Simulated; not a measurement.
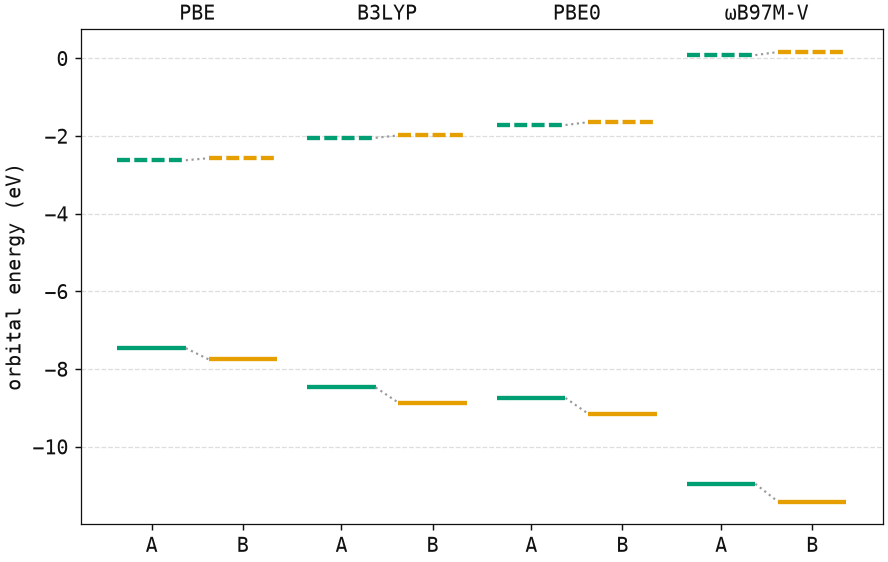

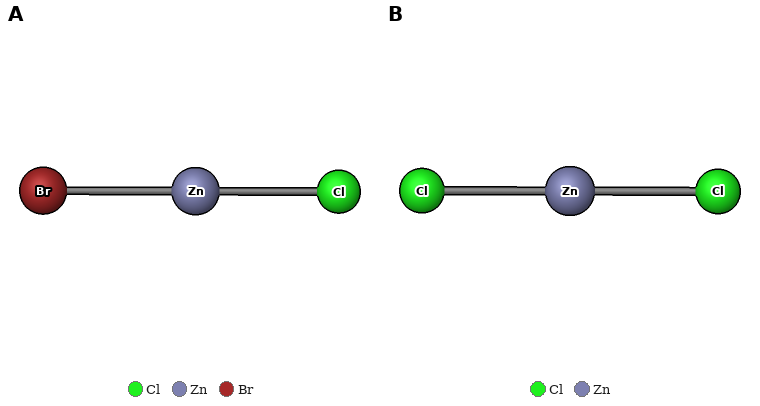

One change: A, ZnBrCl (SMILES [Cl][Zn][Br]), becomes B, ZnCl₂ (SMILES [Cl][Zn][Cl]). Br on Zn is replaced by Cl. HOMO (solid) and LUMO (dashed) computed in def2-TZVPP at PBE0-D4/def2-TZVP geometries, both minima by their frequencies, gas phase. Empty levels above zero depend strongly on the basis.

What does the change do to HOMO and LUMO?

PBE: the HOMO falls by 0.29 eV, the LUMO rises by 0.05 eV, and the separation goes from 4.84 to 5.18 eV. B3LYP: the HOMO falls by 0.39 eV, the LUMO rises by 0.06 eV, and the separation goes from 6.43 to 6.88 eV. PBE0: the HOMO falls by 0.41 eV, the LUMO rises by 0.07 eV, and the separation goes from 7.03 to 7.51 eV. ωB97M-V: the HOMO falls by 0.46 eV, the LUMO rises by 0.08 eV, and the separation goes from 11.04 to 11.58 eV.

Do the functionals agree on the effect?

They agree on the direction for both levels; the HOMO shift lies between −0.46 and −0.29 eV and the LUMO shift between 0.05 and 0.08 eV, while the separations themselves differ by up to 6.4 eV between functionals.
